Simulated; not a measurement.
**Zn (P6_3/mmc, 2 atoms in the cell): zone-centre modes under pressure**

Aim: how do the optical modes of Zn (P6_3/mmc, 2 atoms in the cell) move with volume?

Method: DFT PBEsol, scalar-relativistic, plane waves, PAW; PAW set soft_1.

The database entry behind the starting cell differs from later determinations by our own check (about 0.3 % long), so it need not match the best structure at ambient conditions.

### Step 1. The structure

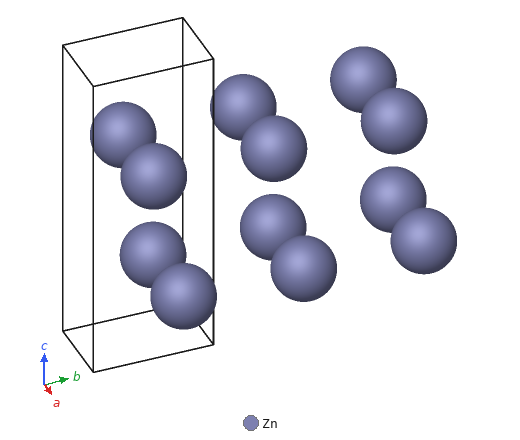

The cell as given, slightly off an axis (zinc blue). 2×3×1 cells are drawn.

### Step 2. Relaxation

The cell and atoms are relaxed, since residual forces and stress would shift the frequencies.

Input file input.yaml:

```yaml
crystal:
  lattice:
    - [2.67, 0.0, 0.0]
    - [-1.335, 2.3122878281, 0.0]
    - [0.0, 0.0, 4.966]
  atoms:
    - { symbol: Zn, position: [0.33333333, 0.66666667, 0.25] }
    - { symbol: Zn, position: [0.66666667, 0.33333333, 0.75] }
kpoints:
  mp_grid: { grid: [18, 18, 8] }
hamiltonian:
  xc: pbesol
  pseudopotentials: { kind: paw, paw: { folder: soft_1 }, xc_functional: pbe }
scf:
  occupations: { method: gaussian, width: 0.1 }
output:
  forces: true
  stress: true
  eigenvalues: true
  write_density: true
  write_potential: true
  elf: true
  volumetric_format: npy
relax:
  adjacent_minimum: "off"
  f_tol: 0.005
  max_steps: 80
  cell: { stress_tol: 0.05 }
```

Launch:

```bash
dft run input.yaml --threads 4 --pin off --max-ram 10240MiB --backend cpu --events-out ev --progress --plain --runs-dir out
```

Numbers of over 12 decimals in the logs are rounded to 6 here.

Log:

```text
Engine: dft, x86_64-unknown-linux-gnu
Pseudopotentials: kind: paw
Pseudopotential: Zn, paw, valence charge 12, recommended cutoff 420 eV (normal), soft_1/Zn.paw
Functional definition: PBEsol
  exchange = pbesol_x
  correlation = pbesol_c
Crystal: 2 atoms, lattice volume = 30.659 Å³
Basis set: ecut = 420 eV, 623 PW (Γ), exchange–correlation on 36×36×72 points (8 copies of the dense FFT grid, shifted against one another)
Bands: 16, of which v1, the nominal top of the filled ones, is band 12 counted from 1 (11 counted from 0)
Symmetry: 24 space group operations
Space group: P63/mmc (ITA 194), of the structure as read, at distance tolerance 3.1e-5 Å
k-points: 185 of 2592
Non-local potential: Zn, projectors of the file, l = 0: 2, l = 1: 2, l = 2: 3, l = 3: 1
PAW form: soft (Blöchl's): semilocal exchange-correlation on the pseudo side does not see the compensation charge
PAW frozen core: Zn, regenerated for the run's functional, and the local potential with it (the file was generated under x = pbe(κ = 0.804, μ = 0.219515), c = pbe(β = 0.066725))
PAW one-centre angular grid: Zn, 590 points (default); XC on 64 Gauss nodes
Initial density: superposition of atomic densities (chi_scale 0.1, normalization cell)
Initial wavefunctions: pseudopotential atomic-orbital guess
Functional: x = pbesol(κ = 0.804, μ = 0.123457), c = pbesol(β = 0.046)
SCF iter   1: F=—  HF=-6562.035072 eV  |F-HF|=—  |Δ(HF+E_count)|=         —  Δρ=6.05e-2  dr2=8.84e-1  ethr=3.10e-3  ⟨swp⟩=6.0  Hψ=17403  notcnv=0
preconditioner: auto → none  [metal: Δε(μ)=0.059 eV  Ē_g=12.253 eV  σ=0.100 eV  W_gap=0.30  n_scr=4 (ndim 8)  ℏωp=32.9 eV  f_vac=0.000  D(μ)=0.52/eV (n_scr^D=2)  sad-step TF]
SCF iter   2: F=—  HF=-6561.819287 eV  |F-HF|=—  |Δ(HF+E_count)|=   2.16e-1  Δρ=2.30e-2  dr2=8.19e-2  ethr=3.10e-3  ⟨swp⟩=2.0  Hψ=7264  notcnv=0  defer=6
SCF iter   3: F=—  HF=-6561.772332 eV  |F-HF|=—  |Δ(HF+E_count)|=   4.70e-2  Δρ=1.01e-2  dr2=2.34e-2  ethr=3.41e-4  ⟨swp⟩=2.0  Hψ=7108  notcnv=0  defer=6
SCF iter   4: F=—  HF=-6561.769985 eV  |F-HF|=—  |Δ(HF+E_count)|=   2.35e-3  Δρ=4.85e-3  dr2=2.17e-3  ethr=9.75e-5  ⟨swp⟩=2.2  Hψ=5212  notcnv=0  defer=6
SCF iter   5: F=—  HF=-6561.770759 eV  |F-HF|=—  |Δ(HF+E_count)|=   7.74e-4  Δρ=6.19e-4  dr2=3.92e-5  ethr=9.06e-6  ⟨swp⟩=2.0  Hψ=5066  notcnv=0  defer=6
SCF iter   6: F=—  HF=-6561.770766 eV  |F-HF|=—  |Δ(HF+E_count)|=   6.46e-6  Δρ=6.92e-5  dr2=5.37e-7  ethr=1.63e-7  ⟨swp⟩=2.0  Hψ=5147  notcnv=0  defer=6
SCF iter   7: F=-6561.770766 eV  HF=-6561.770766 eV  |F-HF|=5.87e-10  |Δ(HF+E_count)|=   6.89e-8  Δρ=3.57e-6  dr2=1.57e-9  ethr=4.17e-10  ⟨swp⟩=10.3  Hψ=23064  notcnv=0
SCF 1 converged in 7 iterations: F = -6561.770766 eV  dr2 = 1.57e-9
  greatest PAW one-centre occupation: 0.981 electrons in one spin orbital (limit 2), on the Zn atom at site 1 (counted from 0), in its partial waves of l = 2
relax step   1: F+E_penalty+E_count = -6561.77076573 eV  Δ(F+E_penalty+E_count) = +0.000e0 eV  max|allowed force component| = 6.476e-17 eV/Å  Δτ_max = 0.0000 Å  P = -5.843 GPa  Ω = 30.659 Å³  (7 SCF iters, dr2 threshold 1.00e-7 eV, accepted)
Crystal: 2 atoms, lattice volume = 28.777 Å³
Basis set: ecut = 420 eV, 563 PW (Γ), exchange–correlation on 36×36×72 points (8 copies of the dense FFT grid, shifted against one another)
Initial density: handed on by an earlier stage of this run
Initial wavefunctions: those handed on with the density
iter 1 solved again at ethr=3.45e-5 eV; its pass at ethr=3.10e-3 eV (dr2=8.29e-3 eV) is discarded
SCF iter   1: F=—  HF=-6561.817490 eV  |F-HF|=—  |Δ(HF+E_count)|=         —  Δρ=6.76e-3  dr2=8.72e-3  ethr=3.45e-5  ⟨swp⟩=1.1  Hψ=19499  notcnv=0
preconditioner: auto → none  [metal: Δε(μ)=0.027 eV  Ē_g=13.352 eV  σ=0.100 eV  W_gap=0.15  n_scr=4 (ndim 8)  ℏωp=33.9 eV  f_vac=0.000  D(μ)=0.48/eV (n_scr^D=2)]
SCF iter   2: F=—  HF=-6561.815924 eV  |F-HF|=—  |Δ(HF+E_count)|=   1.57e-3  Δρ=4.41e-3  dr2=2.26e-3  ethr=3.45e-5  ⟨swp⟩=2.0  Hψ=5816  notcnv=0
SCF iter   3: F=—  HF=-6561.814830 eV  |F-HF|=—  |Δ(HF+E_count)|=   1.09e-3  Δρ=6.90e-4  dr2=8.86e-5  ethr=9.43e-6  ⟨swp⟩=2.0  Hψ=5412  notcnv=0
SCF iter   4: F=—  HF=-6561.814868 eV  |F-HF|=—  |Δ(HF+E_count)|=   3.80e-5  Δρ=2.76e-4  dr2=7.60e-6  ethr=3.69e-7  ⟨swp⟩=2.0  Hψ=5745  notcnv=0
SCF iter   5: F=-6561.814873 eV  HF=-6561.814873 eV  |F-HF|=1.51e-7  |Δ(HF+E_count)|=   5.10e-6  Δρ=3.15e-5  dr2=1.23e-7  ethr=8.33e-10  ⟨swp⟩=8.0  Hψ=25208  notcnv=0
SCF 2 converged in 5 iterations: F = -6561.814873 eV  dr2 = 1.23e-7
relax step   2: F+E_penalty+E_count = -6561.81487285 eV  Δ(F+E_penalty+E_count) = -4.411e-2 eV  max|allowed force component| = 2.498e-16 eV/Å  Δτ_max = 0.0000 Å  P = -1.441 GPa  Ω = 28.777 Å³  energy of the carried Pulay correction = +1.327e-3 eV  (5 SCF iters, dr2 threshold 2.00e-7 eV, accepted)
Crystal: 2 atoms, lattice volume = 28.257 Å³
iter 1 solved again at ethr=3.26e-6 eV; its pass at ethr=3.10e-3 eV (dr2=7.84e-4 eV) is discarded
SCF iter   1: F=—  HF=-6561.817662 eV  |F-HF|=—  |Δ(HF+E_count)|=         —  Δρ=2.12e-3  dr2=8.33e-4  ethr=3.26e-6  ⟨swp⟩=1.4  Hψ=19007  notcnv=0
preconditioner: auto → none  [metal: Δε(μ)=0.030 eV  Ē_g=13.544 eV  σ=0.100 eV  W_gap=0.17  n_scr=4 (ndim 8)  ℏωp=34.2 eV  f_vac=0.000  D(μ)=0.48/eV (n_scr^D=2)]
SCF iter   2: F=—  HF=-6561.817513 eV  |F-HF|=—  |Δ(HF+E_count)|=   1.49e-4  Δρ=1.33e-3  dr2=2.03e-4  ethr=3.26e-6  ⟨swp⟩=2.0  Hψ=5152  notcnv=0
SCF iter   3: F=—  HF=-6561.817415 eV  |F-HF|=—  |Δ(HF+E_count)|=   9.81e-5  Δρ=2.21e-4  dr2=9.49e-6  ethr=8.46e-7  ⟨swp⟩=2.0  Hψ=4890  notcnv=0
SCF iter   4: F=—  HF=-6561.817421 eV  |F-HF|=—  |Δ(HF+E_count)|=   6.17e-6  Δρ=9.26e-5  dr2=8.37e-7  ethr=3.95e-8  ⟨swp⟩=2.0  Hψ=5091  notcnv=0
SCF iter   5: F=-6561.817422 eV  HF=-6561.817422 eV  |F-HF|=2.34e-9  |Δ(HF+E_count)|=   5.97e-7  Δρ=7.90e-6  dr2=7.10e-9  ethr=8.33e-10  ⟨swp⟩=9.9  Hψ=24672  notcnv=0
SCF 3 converged in 5 iterations: F = -6561.817422 eV  dr2 = 7.10e-9
  greatest PAW one-centre occupation: 0.980 electrons in one spin orbital (limit 2), on the Zn atom at site 1 (counted from 0), in its partial waves of l = 2
relax step   3: F+E_penalty+E_count = -6561.81742178 eV  Δ(F+E_penalty+E_count) = -2.549e-3 eV  max|allowed force component| = 1.110e-16 eV/Å  Δτ_max = 0.0000 Å  P = +0.224 GPa  Ω = 28.257 Å³  energy of the carried Pulay correction = +1.722e-3 eV  (5 SCF iters, dr2 threshold 2.00e-7 eV, accepted)
[...]
relax step   4: F+E_penalty+E_count = -6561.81762051 eV  Δ(F+E_penalty+E_count) = -1.987e-4 eV  max|allowed force component| = 2.591e-16 eV/Å  Δτ_max = 0.0000 Å  P = +0.018 GPa  Ω = 28.341 Å³  energy of the carried Pulay correction = +1.660e-3 eV  (4 SCF iters, dr2 threshold 2.00e-7 eV, accepted)
[...]
relax step   5: F+E_penalty+E_count = -6561.81803079 eV  Δ(F+E_penalty+E_count) = -4.103e-4 eV  max|allowed force component| = 3.123e-16 eV/Å  Δτ_max = 0.0000 Å  P = +0.044 GPa  Ω = 28.460 Å³  energy of the carried Pulay correction = +1.579e-3 eV  (4 SCF iters, dr2 threshold 2.00e-7 eV, accepted)
[...]
relax step   6: F+E_penalty+E_count = -6561.81802597 eV  Δ(F+E_penalty+E_count) = +4.816e-6 eV  max|allowed force component| = 2.035e-16 eV/Å  Δτ_max = 0.0000 Å  P = +0.020 GPa  Ω = 28.496 Å³  energy of the carried Pulay correction = +1.554e-3 eV  (4 SCF iters, dr2 threshold 2.04e-8 eV, accepted)
Initial wavefunctions: pseudopotential atomic-orbital guess (no wavefunctions were taken with the density)
iter 1 solved again at ethr=1.06e-7 eV; its pass at ethr=3.10e-3 eV (dr2=2.55e-5 eV) is discarded
SCF iter   1: F=—  HF=-6561.816450 eV  |F-HF|=—  |Δ(HF+E_count)|=         —  Δρ=2.69e-4  dr2=7.27e-6  ethr=1.06e-7  ⟨swp⟩=3.0  Hψ=25648  notcnv=0
preconditioner: auto → none  [metal: Δε(μ)=0.056 eV  Ē_g=13.533 eV  σ=0.100 eV  W_gap=0.31  n_scr=4 (ndim 8)  ℏωp=34.1 eV  f_vac=0.000  D(μ)=0.45/eV (n_scr^D=2)]
SCF iter   2: F=—  HF=-6561.816448 eV  |F-HF|=—  |Δ(HF+E_count)|=   1.40e-6  Δρ=3.33e-4  dr2=1.37e-5  ethr=3.03e-8  ⟨swp⟩=2.0  Hψ=5148  notcnv=0
SCF iter   3: F=—  HF=-6561.816454 eV  |F-HF|=—  |Δ(HF+E_count)|=   5.72e-6  Δρ=2.81e-4  dr2=1.18e-5  ethr=3.03e-8  ⟨swp⟩=2.0  Hψ=5185  notcnv=0
SCF iter   4: F=—  HF=-6561.816448 eV  |F-HF|=—  |Δ(HF+E_count)|=   6.04e-6  Δρ=8.19e-6  dr2=7.67e-9  ethr=3.03e-8  ⟨swp⟩=2.0  Hψ=5094  notcnv=0
SCF iter   5: F=—  HF=-6561.816448 eV  |F-HF|=—  |Δ(HF+E_count)|=   5.37e-7  Δρ=1.32e-6  dr2=1.68e-10  ethr=3.19e-11  ⟨swp⟩=2.7  Hψ=5197  notcnv=0
SCF iter   6: F=-6561.816448 eV  HF=-6561.816448 eV  |F-HF|=9.09e-13  |Δ(HF+E_count)|=  9.09e-13  Δρ=3.36e-8  dr2=1.06e-13  ethr=1.00e-12  ⟨swp⟩=6.3  Hψ=14863  notcnv=0
SCF 7 converged in 6 iterations: F = -6561.816448 eV  dr2 = 1.06e-13
relax step   7: F+E_penalty+E_count = -6561.81644763 eV  Δ(F+E_penalty+E_count) = +1.578e-3 eV  max|allowed force component| = 1.850e-16 eV/Å  Δτ_max = 0.0000 Å  P = +0.014 GPa  Ω = 28.496 Å³  stress off target by 2.13e-2 GPa  SCF on the basis re-selected at this cell (its energy is not comparable with the rows above)  (6 SCF iters)
basis re-selected at this cell: Δ(F+E_penalty+E_count) = +1.578e-3 eV, ΔP = -0.006 GPa vs the last step (what re-selecting the basis moved, of the pressure what is left beyond the Pulay correction that the steps carried, after the strain that the cell walked since its last selection, with what the two solves' SCF thresholds leave and, on support functions, any second-order correction that the steps lacked; it is no m [...]
SCF converged after 6 iterations
Free energy (F): -6561.816448 eV
Harris-Foulkes:  -6561.816448 eV  (|F-HF|=9.09e-13)
Internal energy: -6561.814195 eV  (E = F + TS)
E sigma→0 (E₀):  -6561.815321 eV
Entropy (-TS):   -0.002252 eV (-1.126 meV/atom)
Fermi energy:    11.937124 eV
--- Per-component energies (eV) ---
  E_band       = 112.071389
  E_kinetic    = 296.905041
  E_local      = -3438.932184  (includes V_loc(G=0)·N_el)
  E_nonlocal   = 1634.940269
  E_hartree    = 1277.944920
  E_xc         = -157.046936
  E_vxc        = -104.726327  (∫ρ·V_xc dr)
  E_paw        = -3715.477972  (= ΣΔE_a)
  E_vpaw       = -832.004750  (= ΣTr[D̂ρ^β])
  E_aug_tail   = -0.000506  (compensation charges beyond the density's cutoff)
  E_ewald      = -2461.741539
  E_core_change = 1.594712  (= ΣΔE_core)
  E_smearing   = -0.002252  (= −TS)
  E_closure    = -0.000000  (closes the sum)
  Σ components = -6561.816448   (vs F -6561.816448, Δ=0.00e0)
--- Forces (eV/Å), atoms counted from 1 ---
  atom   1  Zn     0.00000000     0.00000000     0.00000000
  atom   2  Zn     0.00000000    -0.00000000    -0.00000000
  max |Σ_I F_I| component: 5.55e-17 eV/Å
--- Stress (GPa, compression-positive) ---
        0.021266      -0.000000      -0.000000
        0.000000       0.021266       0.000000
       -0.000000       0.000000      -0.000564
  P = ⅓ Tr σ = 0.0140 GPa (0.140 kbar)
--- Band table (eV; the first three rows and the last of 185) ---
  k-point 0: bands = [... 8 lower, 4.4596, 4.6762, 4.6762, 7.7468, 8.6396, 25.2934, 29.0586, 30.3892]
  k-point 1: bands = [... 8 lower, 4.4707, 4.6702, 4.6702, 6.6197, 9.9828, 23.7178, 30.4870, 30.4870]
  k-point 2: bands = [... 8 lower, 4.5006, 4.6522, 4.6522, 5.3916, 11.8781, 21.1945, 30.7731, 30.7731]
  k-point 184: bands = [... 8 lower, 4.6574, 4.6574, 12.8349, 12.8349, 13.6987, 13.6987, 14.3345, 14.3345]
--- Relaxed structure (6 steps of the walk, 6 accepted, 1 SCFs on fresh bases) ---
  F+E_penalty+E_count = -6561.81644763 eV   max|allowed force component| = 1.850e-16 eV/Å   (the final SCF, on the basis selected at the relaxed cell)
  cell:  # Å, volume = 28.4957 Å³
    - [2.591677, 0, 0]
    - [-1.295838, 2.244458, 0]
    - [0, 0, 4.898763]
  atoms:
    - { symbol: Zn, position: [0.333333, 0.666667, 0.25] }
    - { symbol: Zn, position: [0.666667, 0.333333, 0.75] }
```

The job ended after 7.7 s (4 threads of AMD EPYC 7B13 (Zen 3), shared host; peak memory 0.47 GiB; 29 s of CPU time).

Step by step:

```tsv
step	energy less that of the first step (eV)	largest force component (eV/Å)	pressure (GPa)	volume (Å³)
1	0.0000	0.0000	-5.84	30.66
2	-0.0441	0.0000	-1.44	28.78
3	-0.0467	0.0000	0.22	28.26
4	-0.0469	0.0000	0.02	28.34
5	-0.0473	0.0000	0.04	28.46
6	-0.0473	0.0000	0.02	28.50
7*	-0.0457	0.0000	0.01	28.50
```

Relaxation steps marked * repeat the geometry before them on a plane-wave basis chosen anew for their cell, so energy and pressure can jump there.

Forces are held to the 24 operations that the run works with; a distortion that breaks them can't arise in this run.

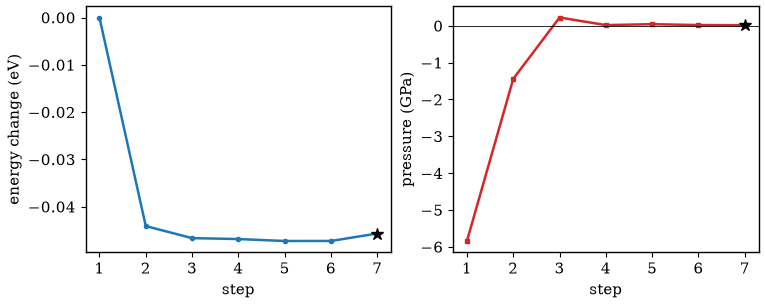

Energy and pressure along the relaxation. Stars mark steps on a basis chosen anew.

```tsv
conventional cell, symmetrised	before	after	change
a (Å)	2.670	2.592	-2.9 %
b (Å)	2.670	2.592	-2.9 %
c (Å)	4.966	4.899	-1.4 %
volume (Å³/atom)	15.33	14.25	-7.1 %
```

The relaxed structure:

```
Zn
1.0
     2.59168    0.00000    0.00000
    -1.29584    2.24446    0.00000
     0.00000    0.00000    4.89876
Zn
2
Direct
  0.33333 0.66667 0.25000
  0.66667 0.33333 0.75000
```

Numbers from this step:

* pressure: 0.01399 GPa
* volume per atom: 14.25 Å³
* gap on the k-mesh: 0 eV

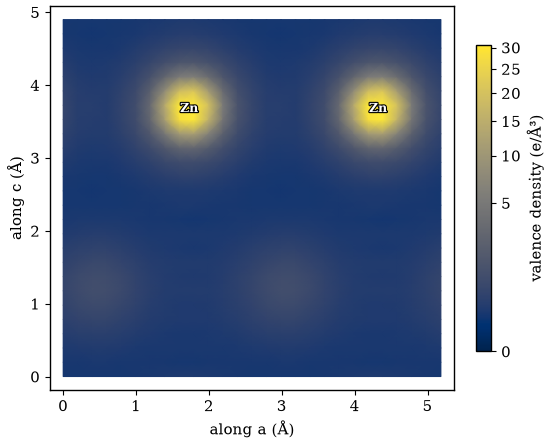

Valence density in the ac plane at fractional y = 0.333, with atoms of Zn within 0.2 Å of it. It is the smooth field of the valence electrons, not physical close to the nuclei. The colour scale is stretched toward low values.

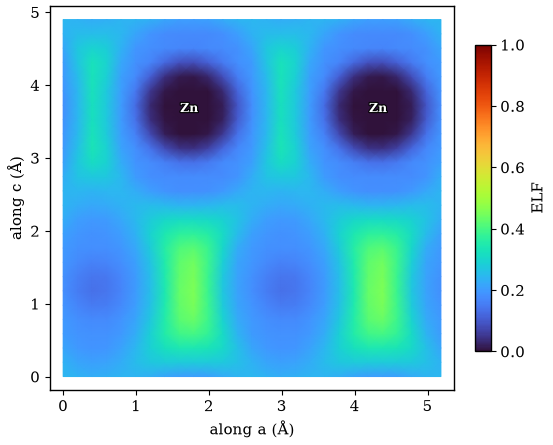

ELF in the ac plane at fractional y = 0.333, with atoms of Zn within 0.2 Å of it. It is the smooth field of the valence electrons, not physical close to the nuclei.

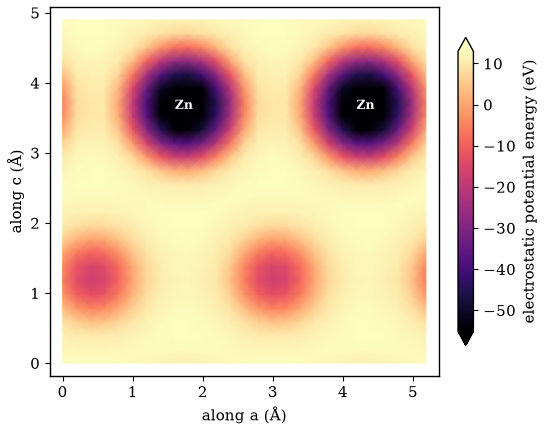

Electrostatic potential energy in the ac plane at fractional y = 0.333, with atoms of Zn within 0.2 Å of it. With pseudopotentials it is smooth inside the atoms' cores, unlike the true potential.

In this step the volume went from 15.33 to 14.25 Å³/atom.

### Step 3. Tight relaxation

Phonons need small forces and stress, so the relaxation is finished with tight tolerances on 18×18×8 k points.

input.yaml, the sections that differ from step 2:

```yaml
crystal:
  lattice:
    - [2.5916768899, 0.0, 0.0]
    - [-1.2958384449, 2.244458025, 0.0]
    - [0.0, 0.0, 4.8987631536]
  atoms:
    - { symbol: Zn, position: [0.3333333333, 0.6666666667, 0.25] }
    - { symbol: Zn, position: [0.6666666667, 0.3333333333, 0.75] }
scf:
  occupations: { method: methfessel_paxton, width: 0.2 }
output:
  forces: true
  stress: true
  eigenvalues: true
relax:
  adjacent_minimum: "off"
  f_tol: 0.001
  max_steps: 60
  cell: { stress_tol: 0.01 }
# kpoints, hamiltonian: as in step 2
```

Log:

```text
[...]
Crystal: 2 atoms, lattice volume = 28.496 Å³
Basis set: ecut = 420 eV, 563 PW (Γ), exchange–correlation on 36×36×72 points (8 copies of the dense FFT grid, shifted against one another)
Bands: 16, of which v1, the nominal top of the filled ones, is band 12 counted from 1 (11 counted from 0)
Symmetry: 24 space group operations
[...]
k-points: 185 of 2592
[...]
k-point 184: bands = [... 8 lower, 4.6463, 4.6463, 12.8344, 12.8344, 13.6933, 13.6933, 14.3329, 14.3329]
--- Relaxed structure (5 steps of the walk, 5 accepted, 1 SCFs on fresh bases) ---
[...]
cell:  # Å, volume = 28.5139 Å³
    - [2.590639, -2.8855967565680247e-11, 0]
    - [-1.295320, 2.243559, 0]
    - [0, 0, 4.905831]
  atoms:
    - { symbol: Zn, position: [0.333333, 0.666667, 0.250000] }
    - { symbol: Zn, position: [0.666667, 0.333333, 0.750000] }
[key lines of the parts left out:]
SCF converged after 5 iterations
Free energy (F): -6561.815484 eV
Fermi energy:    11.917778 eV
P = ⅓ Tr σ = -0.0000 GPa (-0.000 kbar)
```

Wall time 5.8 s (4 threads); peak memory 0.46 GiB; 21 s of CPU time.

Relaxation path:

```tsv
step	energy less that of the first step (eV)	largest force component (eV/Å)	pressure (GPa)	volume (Å³)
1	0.0000	0.0000	0.00	28.50
2	0.0000	0.0000	0.00	28.50
3	0.0000	0.0000	0.05	28.50
4	0.0000	0.0000	-0.03	28.52
5	0.0000	0.0000	0.00	28.51
6*	0.0000	0.0000	0.00	28.51
```

Relaxation steps marked * repeat the geometry before them on a plane-wave basis chosen anew for their cell, so energy and pressure can jump there.

Forces are held to the 24 operations that the run works with; a distortion that breaks them can't arise in this run.

```tsv
conventional cell, symmetrised	before	after	change
a (Å)	2.592	2.591	-0.0 %
b (Å)	2.592	2.591	-0.0 %
c (Å)	4.899	4.906	+0.1 %
volume (Å³/atom)	14.25	14.26	+0.1 %
```

The relaxed structure:

```xyz
2
Lattice="2.5906 0.0000 0.0000 -1.2953 2.2436 0.0000 0.0000 0.0000 4.9058" Properties=species:S:1:pos:R:3 pbc="T T T"
Zn    0.0000    1.4957    1.2265
Zn    1.2953    0.7479    3.6794
```

Numbers from this step:

| Quantity | Value |
| --- | --- |
| pressure | -4.38e-5 GPa |
| volume per atom | 14.26 Å³ |

The forces vanish by symmetry and the pressure is 0.000 GPa, within the tolerances set. The cell now holds 14.26 Å³/atom.

(Part 1 of 2 ends here.)

[Logs are printed without paths, hosts, clocks, repeated set-up lines and the standing remarks that a program may print on its own settings, such as how far it seeks lower states.]

[Hosts, paths, dates, database ids (printed as entryN), source tags and the programs' standing remarks are cut or masked in the printed files.]
